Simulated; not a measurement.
# NH3 on Pd(100), bridge start, 2x2 cell: work function, bands and core levels, part 2 of 3

Wanted: core-level shifts and unfolded surface bands for NH3 on Pd(100), bridge start, 2x2 cell. Spin–orbit coupling is left out of the bands throughout.

DFT, PBE, plane-wave PAW, scalar-relativistic; PAW set soft_1.

So far, work function, upper face (eV): step 2 (the clean face) 5.08.

## 3. Relaxation

System of this step: H3Pd20N. The cell holds 24 atoms: 3 H, 1 N and 20 Pd. Its edges and angles: a = 5.572 Å, b = 5.572 Å, c = 24.910 Å, α = 90.0°, β = 90.0°, γ = 90.0°. It derives from Pd. How the cell was made: adsorbate; added: NH3; site: bridge; coverage 0.25 monolayer; cell: 2x2; on one face. Regions: ad, 4 atoms (3 H and 1 N); L1, 4 atoms (4 Pd); L2, 4 atoms (4 Pd); L3, 4 atoms (4 Pd); rest, 8 atoms (8 Pd). Vacuum lies along c.

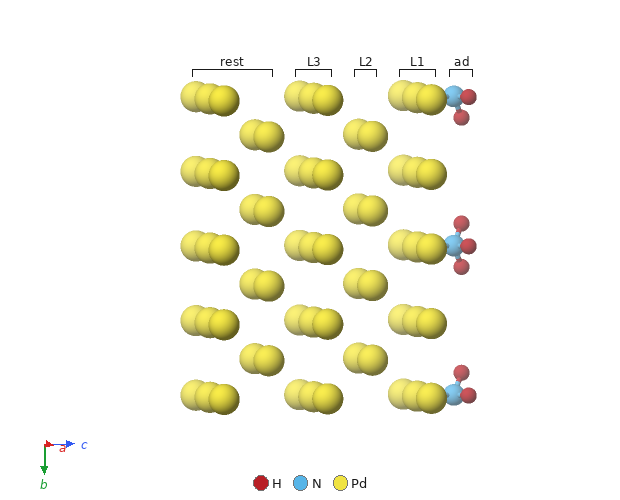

The cell of this step (hydrogen red, nitrogen blue, palladium yellow). Bonds to atoms that aren't drawn are left out. 1×2×1 cells are drawn. Some periodic images of atoms are drawn too.

Levels and vacuum steps follow bond lengths, so the atoms are relaxed first. 12 atoms are held to stand for the bulk. A dipole correction cancels the field between unlike faces.

The input, input.yaml:

```yaml
crystal:
  lattice:
    - [5.5720014357, 0.0, 0.0]
    - [0.0, 5.5720014357, 0.0]
    - [0.0, 0.0, 24.91]
  atoms:
    - { symbol: H, position: [0.421653045, 0.0, 0.698916098] }
    - { symbol: H, position: [0.166267543, 0.145369668, 0.698916098] }
    - { symbol: H, position: [0.166397859, 0.854630332, 0.698916098] }
    - { symbol: "N", position: [0.250768901, 0.0, 0.68366118] }
    - { symbol: Pd, position: [0.0, 0.0, 0.617422722] }
    - { symbol: Pd, position: [0.5, 0.0, 0.617422722] }
    - { symbol: Pd, position: [0.0, 0.5, 0.617422722] }
    - { symbol: Pd, position: [0.5, 0.5, 0.617422722] }
    - { symbol: Pd, position: [0.25, 0.25, 0.538338017] }
    - { symbol: Pd, position: [0.75, 0.25, 0.538338017] }
    - { symbol: Pd, position: [0.25, 0.75, 0.538338017] }
    - { symbol: Pd, position: [0.75, 0.75, 0.538338017] }
    - { symbol: Pd, position: [0.0, 0.0, 0.459253312] }
    - { symbol: Pd, position: [0.5, 0.0, 0.459253312] }
    - { symbol: Pd, position: [0.0, 0.5, 0.459253312] }
    - { symbol: Pd, position: [0.5, 0.5, 0.459253312] }
    - { symbol: Pd, position: [0.25, 0.25, 0.380168607] }
    - { symbol: Pd, position: [0.75, 0.25, 0.380168607] }
    - { symbol: Pd, position: [0.25, 0.75, 0.380168607] }
    - { symbol: Pd, position: [0.75, 0.75, 0.380168607] }
    - { symbol: Pd, position: [0.0, 0.0, 0.301083902] }
    - { symbol: Pd, position: [0.5, 0.0, 0.301083902] }
    - { symbol: Pd, position: [0.0, 0.5, 0.301083902] }
    - { symbol: Pd, position: [0.5, 0.5, 0.301083902] }
kpoints:
  mp_grid: { grid: [6, 6, 1] }
scf:
  occupations: { method: fermi_dirac, width: 0.05 }
  n_extra_bands: 18
hamiltonian:
  xc: pbe
  pseudopotentials: { kind: paw, paw: { folder: soft_1 } }
output:
  forces: true
  write_potential: true
  volumetric_format: []
efield:
  axis: 3
  dipole_correction: true
relax:
  f_tol: 0.03
  max_steps: 45
  constraints: [{ sites: [12, 13, 14, 15, 16, 17, 18, 19, 20, 21, 22, 23] }]
```

Command:

```
$ dft run input.yaml --threads 8 --pin off --max-ram 40960MiB --backend cuda --events-out ev --progress --plain --runs-dir out
```

Numbers of over 12 decimals in the logs are rounded to 6 here.

What it wrote:

```text
[...]
concurrent solve slots: 7 of 8 are kept, ahead of what memory takes: no pass of the eigensolver takes more rounds on 7
[...]
Crystal: 24 atoms, lattice volume = 773.386 Å³
Basis set: ecut = 420 eV, 15135 PW (Γ), exchange–correlation on 80×80×360 points (8 copies of the dense FFT grid, shifted against one another)
Bands: 202, of which v1, the nominal top of the filled ones, is band 184 counted from 1 (183 counted from 0)
Symmetry: 1 space group operations
[...]
k-points: 20 of 36 (time reversal used)
[...]
SCF iter   1: F=—  HF=-139906.373035 eV  |F-HF|=—  |Δ(HF+E_count)|=         —  Δρ=1.06e-1  dr2=1.21e2  ethr=3.10e-3  p=0.000 e·Å  D=6.50e-7 V/Å  ΔV_dip=-0.00 eV  dr2_dipole=2.18e-2  V_vac-E_F(+/−)=2.65/2.65 eV  ⟨swp⟩=6.2  Hψ=14425  notcnv=0
[...]
SCF iter   2: F=—  HF=-139910.038977 eV  |F-HF|=—  |Δ(HF+E_count)|=    3.67e0  Δρ=1.16e-1  dr2=9.71e1  ethr=3.10e-3  p=0.324 e·Å  D=7.57e-2 V/Å  ΔV_dip=-1.89 eV  dr2_dipole=8.73e-2  V_vac-E_F(+/−)=2.74/4.62 eV  ⟨swp⟩=3.6  Hψ=11298  notcnv=0  defer=52
[...]
SCF iter  12: F=-139884.898410 eV  HF=-139884.898415 eV  |F-HF|=4.53e-6  |Δ(HF+E_count)|=   1.49e-6  Δρ=1.83e-5  dr2=7.50e-6  ethr=6.11e-9  p=0.372 e·Å  D=8.70e-2 V/Å  ΔV_dip=-2.17 eV  dr2_dipole=4.57e-8  V_vac-E_F(+/−)=2.94/5.11 eV  ⟨swp⟩=11.0  Hψ=39308  notcnv=0
SCF 1 converged in 12 iterations: F = -139884.898410 eV  dr2 = 7.50e-6
[...]
relax step   1: F+E_penalty+E_count = -139884.89841020 eV  Δ(F+E_penalty+E_count) = +0.000e0 eV  max|allowed force component| = 1.287e0 eV/Å  Δτ_max = 0.0000 Å  (12 SCF iters, dr2 threshold 2.25e-5 eV, accepted)
[...]
SCF 2 converged in 7 iterations: F = -139885.133209 eV  dr2 = 4.26e-5
[...]
relax step   3: F+E_penalty+E_count = -139885.26957912 eV  Δ(F+E_penalty+E_count) = -1.364e-1 eV  max|allowed force component| = 1.781e-1 eV/Å  Δτ_max = 0.2000 Å  (7 SCF iters, dr2 threshold 6.94e-5 eV, accepted)
[...]
SCF 5 converged in 9 iterations: F = -139885.368372 eV  dr2 = 2.16e-6
[...]
relax step   6: F+E_penalty+E_count = -139885.45566545 eV  Δ(F+E_penalty+E_count) = -8.729e-2 eV  max|allowed force component| = 5.887e-1 eV/Å  Δτ_max = 0.1764 Å  (7 SCF iters, dr2 threshold 1.00e-4 eV, accepted)
[...]
relax step   9: F+E_penalty+E_count = -139885.61041995 eV  Δ(F+E_penalty+E_count) = -1.300e-2 eV  max|allowed force component| = 3.278e-2 eV/Å  Δτ_max = 0.2000 Å  (11 SCF iters, accepted)
[...]
relax step  12: F+E_penalty+E_count = -139885.61575519 eV  Δ(F+E_penalty+E_count) = -2.578e-3 eV  max|allowed force component| = 2.456e-2 eV/Å  Δτ_max = 0.0995 Å  (9 SCF iters, accepted)
[...]
SCF 14 converged in 5 iterations: F = -139885.618056 eV  dr2 = 7.31e-6
[...]
relax step  15: F+E_penalty+E_count = -139885.61815758 eV  Δ(F+E_penalty+E_count) = -1.015e-4 eV  max|allowed force component| = 1.069e-2 eV/Å  Δτ_max = 0.0177 Å  (7 SCF iters, accepted)
[...]
SCF converged after 8 iterations
[...]
--- Relaxed structure (16 steps of the walk, 15 accepted, 0 SCFs on fresh bases) ---
  F+E_penalty+E_count = -139885.61817849 eV   max|allowed force component| = 2.745e-2 eV/Å
  atoms:
    - { symbol: H, position: [0.657998, 5.268295246411884e-5, 0.721997] }
    - { symbol: H, position: [0.397899, 0.150169, 0.719496] }
    - { symbol: H, position: [0.397965, 0.849823, 0.719499] }
    - { symbol: N, position: [0.487187, 1.2007382354405834e-5, 0.707144] }
    - { symbol: Pd, position: [0.000241595, -1.9089473835185506e-8, 0.615200] }
    - { symbol: Pd, position: [0.501467, -1.7319213263345418e-6, 0.620476] }
    - { symbol: Pd, position: [0.000298148, 0.500000, 0.617152] }
    - { symbol: Pd, position: [0.500031, 0.500000, 0.615216] }
    - { symbol: Pd, position: [0.250913, 0.249214, 0.538139] }
    - { symbol: Pd, position: [0.749142, 0.249048, 0.538140] }
    - { symbol: Pd, position: [0.250913, 0.750786, 0.538139] }
    - { symbol: Pd, position: [0.749142, 0.750952, 0.538140] }
    - { symbol: Pd, position: [0.0, 0.0, 0.459253] }
    - { symbol: Pd, position: [0.5, 0.0, 0.459253] }
    - { symbol: Pd, position: [0.0, 0.5, 0.459253] }
    - { symbol: Pd, position: [0.5, 0.5, 0.459253] }
    - { symbol: Pd, position: [0.25, 0.25, 0.380169] }
    - { symbol: Pd, position: [0.750000, 0.25, 0.380169] }
    - { symbol: Pd, position: [0.25, 0.750000, 0.380169] }
    - { symbol: Pd, position: [0.750000, 0.750000, 0.380169] }
    - { symbol: Pd, position: [0.0, 0.0, 0.301084] }
    - { symbol: Pd, position: [0.5, 0.0, 0.301084] }
    - { symbol: Pd, position: [0.0, 0.5, 0.301084] }
    - { symbol: Pd, position: [0.5, 0.5, 0.301084] }
```

Run time: 23 s. Hardware: 1 × NVIDIA GB200 with 8 threads of Arm Neoverse V2, shared host; peak memory 1.6 GiB; 93 s of CPU time.

The steps of the relaxation:

| step | energy less that of the first step (eV) | largest force component (eV/Å) |
| --- | --- | --- |
| 1 | 0.0000 | 1.2871 |
| 2 | -0.2348 | 1.0540 |
| 3 | -0.3712 | 0.1781 |
| 4 | -0.4107 | 0.3014 |
| 5 | -0.4700 | 0.5328 |
| 6 | -0.5573 | 0.5887 |
| 7 | -0.6662 | 0.5109 |
| 8 | -0.6990 | 0.0653 |
| 9 | -0.7120 | 0.0328 |
| 10 | -0.7112 | 0.1591 |
| 11 | -0.7148 | 0.0144 |
| 12 | -0.7173 | 0.0246 |
| 13 | -0.7192 | 0.0862 |
| 14 | -0.7196 | 0.0394 |
| 15 | -0.7197 | 0.0107 |
| 16 | -0.7198 | 0.0274 |

Relaxation step 10 was tried and not accepted.

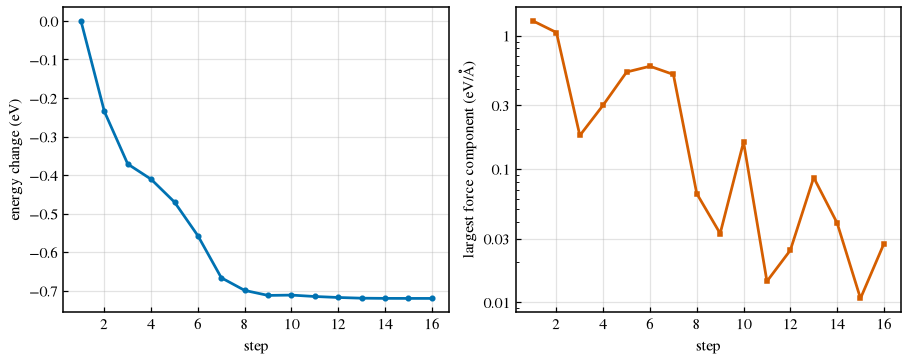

Energy and largest force along the relaxation.

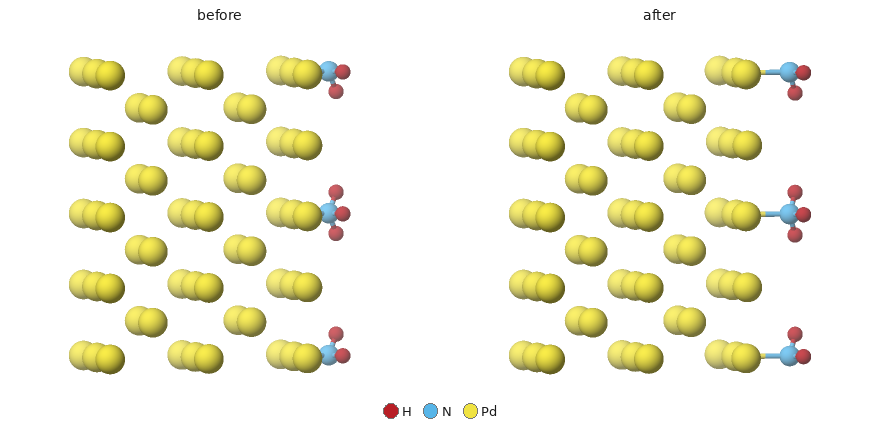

Before and after, at one scale. Bonds to atoms that aren't drawn are left out.

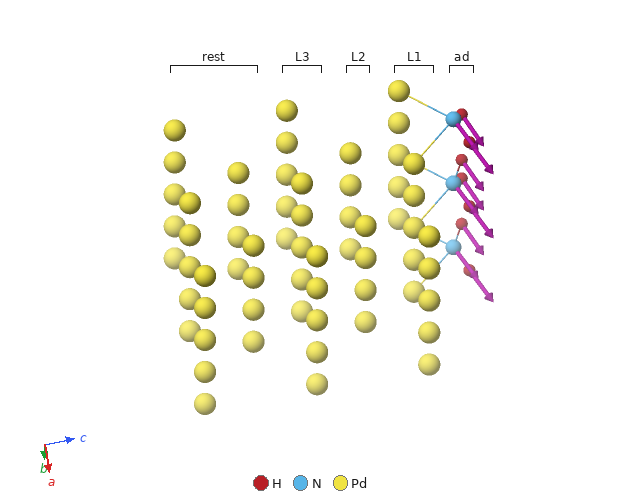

Displacements in the relaxation, scaled; the longest in the cell stands for 1.44 Å. Bonds to atoms that aren't drawn are left out. 1×2×1 cells are drawn. Some periodic images of atoms are drawn too.

The atoms that moved most (Å):

| atom | dx | dy | dz | length |
| --- | --- | --- | --- | --- |
| N4 | 1.317 | 0.000 | 0.585 | 1.441 |
| H1 | 1.317 | 0.000 | 0.575 | 1.437 |
| H2 | 1.291 | 0.027 | 0.513 | 1.389 |
| H3 | 1.290 | -0.027 | 0.513 | 1.389 |
| Pd6 | 0.008 | 0.000 | 0.076 | 0.077 |
| Pd5 | 0.001 | 0.000 | -0.055 | 0.055 |
| Pd8 | 0.000 | 0.000 | -0.055 | 0.055 |
| Pd12 | -0.005 | 0.005 | -0.005 | 0.009 |

Final coordinates:

```cif
data_structure
_symmetry_space_group_name_H-M 'P 1'
_symmetry_Int_Tables_number 1
_cell_length_a 5.5720
_cell_length_b 5.5720
_cell_length_c 24.9100
_cell_angle_alpha 90.000
_cell_angle_beta 90.000
_cell_angle_gamma 90.000
_cell_volume 773.39
loop_
_atom_site_label
_atom_site_type_symbol
_atom_site_fract_x
_atom_site_fract_y
_atom_site_fract_z
_atom_site_occupancy
H1 H 0.65800 0.00005 0.72200 1
H2 H 0.39790 0.15017 0.71950 1
H3 H 0.39797 0.84982 0.71950 1
N4 N 0.48719 0.00001 0.70714 1
Pd5 Pd 0.00024 0.00000 0.61520 1
Pd6 Pd 0.50147 0.00000 0.62048 1
Pd7 Pd 0.00030 0.50000 0.61715 1
Pd8 Pd 0.50003 0.50000 0.61522 1
Pd9 Pd 0.25091 0.24921 0.53814 1
Pd10 Pd 0.74914 0.24905 0.53814 1
Pd11 Pd 0.25091 0.75079 0.53814 1
Pd12 Pd 0.74914 0.75095 0.53814 1
Pd13 Pd 0.00000 0.00000 0.45925 1
Pd14 Pd 0.50000 0.00000 0.45925 1
Pd15 Pd 0.00000 0.50000 0.45925 1
Pd16 Pd 0.50000 0.50000 0.45925 1
Pd17 Pd 0.25000 0.25000 0.38017 1
Pd18 Pd 0.75000 0.25000 0.38017 1
Pd19 Pd 0.25000 0.75000 0.38017 1
Pd20 Pd 0.75000 0.75000 0.38017 1
Pd21 Pd 0.00000 0.00000 0.30108 1
Pd22 Pd 0.50000 0.00000 0.30108 1
Pd23 Pd 0.00000 0.50000 0.30108 1
Pd24 Pd 0.50000 0.50000 0.30108 1
```

This step gave:

```yaml
free_energy: -139885.6182 eV
energy_at_zero_smearing: -139885.4295 eV
smearing_term_ts: 0.3774 eV
fermi_energy: 5.263 eV
symmetry_operations: 1
work_function_upper_face: 2.651 eV
work_function_lower_face: 5.105 eV
```

The relaxation ends 30 meV an atom lower, with a largest force component of 0.027 eV/Å on the free atoms. For the work function, upper face, step 2 gave 5.08 eV; this run, with 24 atoms, gives 2.65 eV (-48 %).

## 4. Bands by layer

This is the main run. States are solved along the surface zone's path and weighed by where they lie along the normal, since photoemission sees the top layers. The cell holds 4 small cells, so the bands are unfolded.

The input, input.yaml:

```yaml
crystal:
  lattice:
    - [5.5720014357, 0.0, 0.0]
    - [0.0, 5.5720014357, 0.0]
    - [0.0, 0.0, 24.91]
  atoms:
    - { symbol: H, position: [0.6579977279, 5.2683e-05, 0.721997034] }
    - { symbol: H, position: [0.397899353, 0.1501687417, 0.7194957832] }
    - { symbol: H, position: [0.3979653429, 0.8498233483, 0.7194992258] }
    - { symbol: "N", position: [0.4871874458, 1.20074e-05, 0.7071443568] }
    - { symbol: Pd, position: [0.0002415945, -1.91e-08, 0.6151996579] }
    - { symbol: Pd, position: [0.5014669696, -1.7319e-06, 0.6204764429] }
    - { symbol: Pd, position: [0.000298148, 0.4999997555, 0.6171523023] }
    - { symbol: Pd, position: [0.5000305599, 0.4999995971, 0.6152155987] }
    - { symbol: Pd, position: [0.2509132056, 0.2492135525, 0.5381386335] }
    - { symbol: Pd, position: [0.7491420589, 0.2490483685, 0.5381400138] }
    - { symbol: Pd, position: [0.2509132834, 0.7507862976, 0.5381386258] }
    - { symbol: Pd, position: [0.7491418591, 0.7509515978, 0.5381400138] }
    - { symbol: Pd, position: [0.0, 0.0, 0.459253312] }
    - { symbol: Pd, position: [0.5, 0.0, 0.459253312] }
    - { symbol: Pd, position: [0.0, 0.5, 0.459253312] }
    - { symbol: Pd, position: [0.5, 0.5, 0.459253312] }
    - { symbol: Pd, position: [0.25, 0.25, 0.380168607] }
    - { symbol: Pd, position: [0.75, 0.25, 0.380168607] }
    - { symbol: Pd, position: [0.25, 0.75, 0.380168607] }
    - { symbol: Pd, position: [0.75, 0.75, 0.380168607] }
    - { symbol: Pd, position: [0.0, 0.0, 0.301083902] }
    - { symbol: Pd, position: [0.5, 0.0, 0.301083902] }
    - { symbol: Pd, position: [0.0, 0.5, 0.301083902] }
    - { symbol: Pd, position: [0.5, 0.5, 0.301083902] }
kpoints:
  mp_grid: { grid: [8, 8, 1] }
scf:
  occupations: { method: fermi_dirac, width: 0.05 }
  n_extra_bands: 23
hamiltonian:
  xc: pbe
  pseudopotentials: { kind: paw, paw: { folder: soft_1 } }
output:
  forces: true
  write_potential: true
  volumetric_format: []
  dos:
    projected:
      site_lists:
        adsorbate: [0, 1, 2, 3]
        layer_1: [4, 5, 6, 7]
        layer_2: [8, 9, 10, 11]
        layer_3: [12, 13, 14, 15]
        other_layers: [16, 17, 18, 19, 20, 21, 22, 23]
    de: 0.05
    e_range: [-30, 12]
    method: { smearing: { sigma: 0.15, scheme: gaussian } }
  eigenstates:
    kpoints:
      - [0.0, 0.0, 0.0]
      - [-0.07142857, -0.07142857, 0.0]
      - [-0.14285714, -0.14285714, 0.0]
      - [-0.21428571, -0.21428571, 0.0]
      - [-0.28571429, -0.28571429, 0.0]
      - [-0.35714286, -0.35714286, 0.0]
      # [... 24 more points ...]
      - [0.0, -0.2, 0.0]
      - [0.0, -0.1, 0.0]
    e_range: [-8.0, 4.0]
    unfold:
      supercell_matrix: [[2, 0, 0], [0, 2, 0], [0, 0, 1]]
      layers:
        axis: 3
        edges: [0.140506, 0.422119, 0.422219, 0.576576, 0.576676, 0.882573]
efield:
  axis: 3
  dipole_correction: true
```

What it wrote:

```text
[...]
Crystal: 24 atoms, lattice volume = 773.386 Å³
Basis set: ecut = 420 eV, 15135 PW (Γ), exchange–correlation on 80×80×360 points (8 copies of the dense FFT grid, shifted against one another)
Bands: 207, of which v1, the nominal top of the filled ones, is band 184 counted from 1 (183 counted from 0)
Symmetry: 1 space group operations
[...]
k-points: 34 of 64 (time reversal used)
[...]
SCF iter   1: F=—  HF=-139907.063358 eV  |F-HF|=—  |Δ(HF+E_count)|=         —  Δρ=1.06e-1  dr2=1.19e2  ethr=3.10e-3  p=-0.000 e·Å  D=-2.76e-7 V/Å  ΔV_dip=0.00 eV  dr2_dipole=6.07e-2  V_vac-E_F(+/−)=2.64/2.64 eV  ⟨swp⟩=6.2  Hψ=24888  notcnv=0  defer=58
[...]
SCF iter   6: F=—  HF=-139885.608517 eV  |F-HF|=—  |Δ(HF+E_count)|=   1.20e-2  Δρ=1.08e-3  dr2=1.98e-2  ethr=5.70e-5  p=0.426 e·Å  D=9.96e-2 V/Å  ΔV_dip=-2.48 eV  dr2_dipole=8.93e-5  V_vac-E_F(+/−)=2.63/5.12 eV  ⟨swp⟩=2.3  Hψ=9799  notcnv=0  defer=325
[...]
SCF 1 converged in 15 iterations: F = -139885.611872 eV  dr2 = 3.26e-8
[...]
SCF converged after 15 iterations
[...]
```

The job ended after 9 s (1 × NVIDIA GB200 with 8 threads; peak memory 4.7 GiB).

In the SCF lines HF is the Harris–Foulkes energy and dr2 the Hartree energy of the density residual, in eV; the loop may stop once dr2 is under the threshold and the program's other checks hold. Hψ counts applications of the Hamiltonian.

Numbers from this step:

```yaml
free_energy: -139885.6119 eV
energy_at_zero_smearing: -139885.4273 eV
smearing_term_ts: 0.3692 eV
fermi_energy: 5.304 eV
share_of_occupied_states_in_no_projected_shell: 0.0598 of the occupied states in the window
dos_at_the_fermi_level: 44.59 states/eV/cell
work_function_upper_face: 2.647 eV
work_function_lower_face: 5.095 eV
```

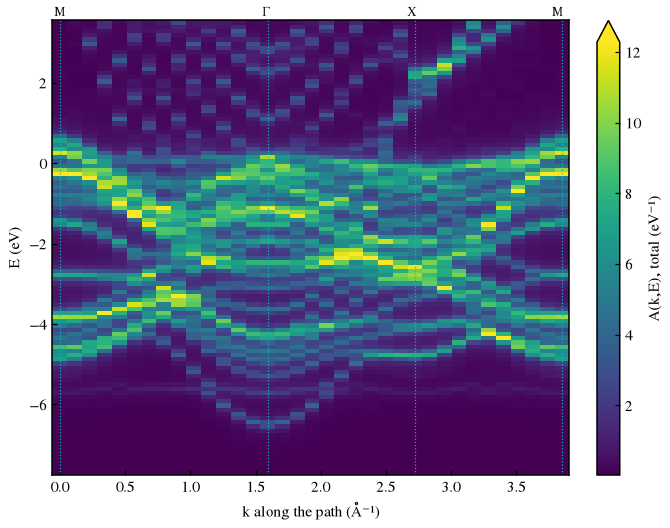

A(k,E), total over k along the path and E. Zero: Fermi level.

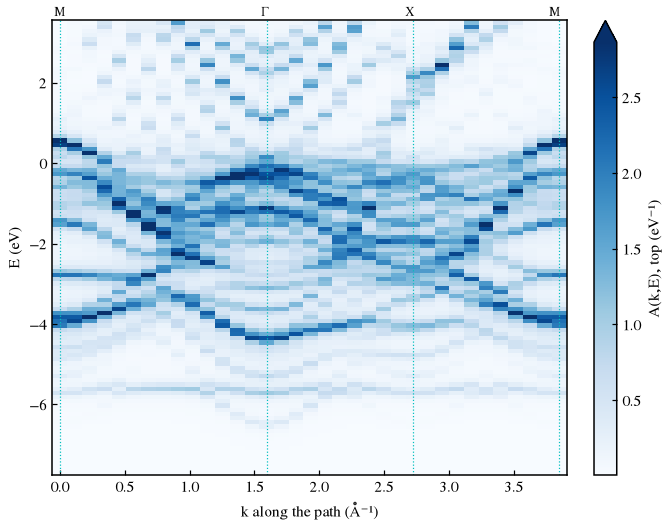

A(k,E), top over k along the path and E. Zero: Fermi level.

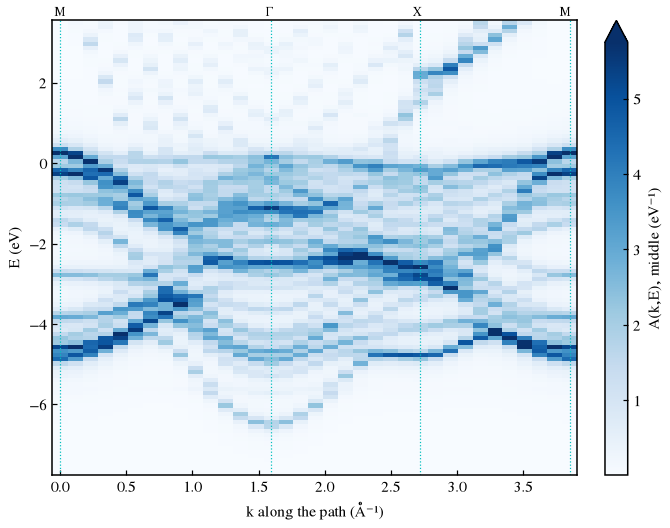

A(k,E), middle over k along the path and E. Zero: Fermi level.

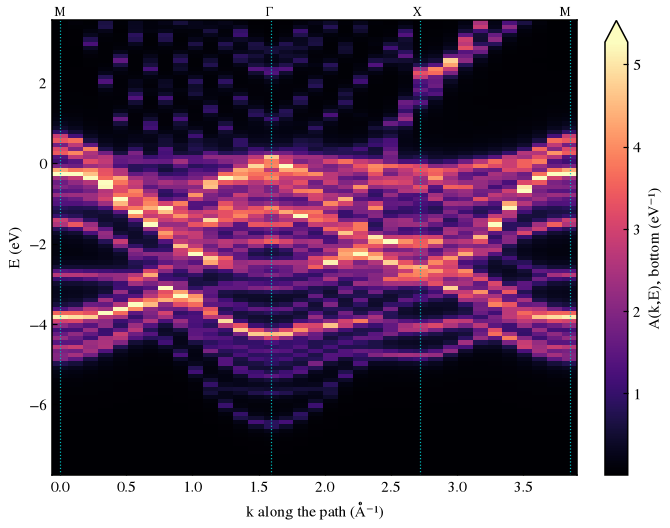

A(k,E), bottom over k along the path and E. Zero: Fermi level.

[end of part 2 of 3]

[Logs are printed without paths, hosts, clocks, repeated set-up lines and the standing remarks that a program may print on its own settings, such as how far it seeks lower states.]

[Hosts, paths, dates, database ids (printed as entryN), source tags and the programs' standing remarks are cut or masked in the printed files.]

[Maps of the electrostatic potential energy from the program leave out the sawtooth potential of an applied field or a dipole correction, so their vacuum need not be flat; work functions include it.]
